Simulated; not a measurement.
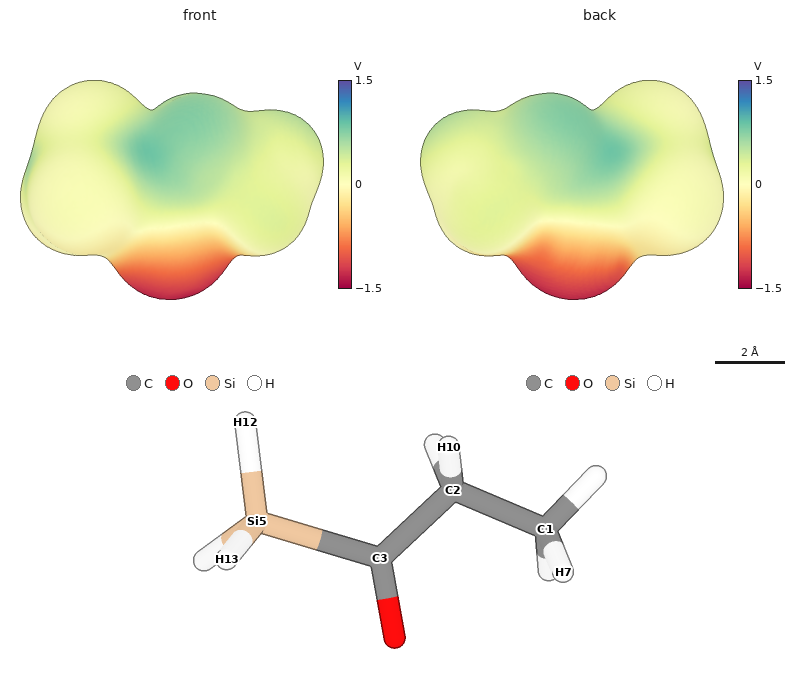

The picture shows: C3H8OSi. The electrostatic potential painted on the density surface at 0.001 e/bohr³, seen from the front and from behind; the colour scale runs from red (negative) to blue (positive). The bare structure is drawn below in the same view.

All numbers below come from RKS PBE-D4/def2-SVP.

| atom | x (Å) | y (Å) | z (Å) |
| --- | --- | --- | --- |
| C | -1.1913 | 1.4493 | -0.6532 |
| C | -0.3122 | 0.5422 | 0.1990 |
| C | 0.1803 | -0.7014 | -0.5211 |
| O | -0.1160 | -0.9513 | -1.6811 |
| Si | 1.3414 | -1.9848 | 0.3964 |
| H | -1.5289 | 2.3345 | -0.0798 |
| H | -0.6443 | 1.8020 | -1.5497 |
| H | -2.0857 | 0.9054 | -1.0159 |
| H | -0.8333 | 0.1952 | 1.1226 |
| H | 0.5898 | 1.0709 | 0.5883 |
| H | 0.6703 | -3.3279 | 0.3368 |
| H | 1.6199 | -1.6251 | 1.8339 |
| H | 2.6376 | -2.0401 | -0.3625 |

**Where is the surface potential most negative and most positive?**

The most negative region (about −1.3 V) lies over O4, the most positive (about +0.8 V) over Si5 and H10. O4 is a likely acceptor of a hydrogen bond.

Timing: the PBE-D4/def2-SVP relaxation behind this (13 atoms in its input) took 49 s of wall time on 2 threads of Intel Xeon Platinum 8488C (Sapphire Rapids), with a peak memory of 0.25 GiB. The host was shared, so the time is rough. The program was a development build.
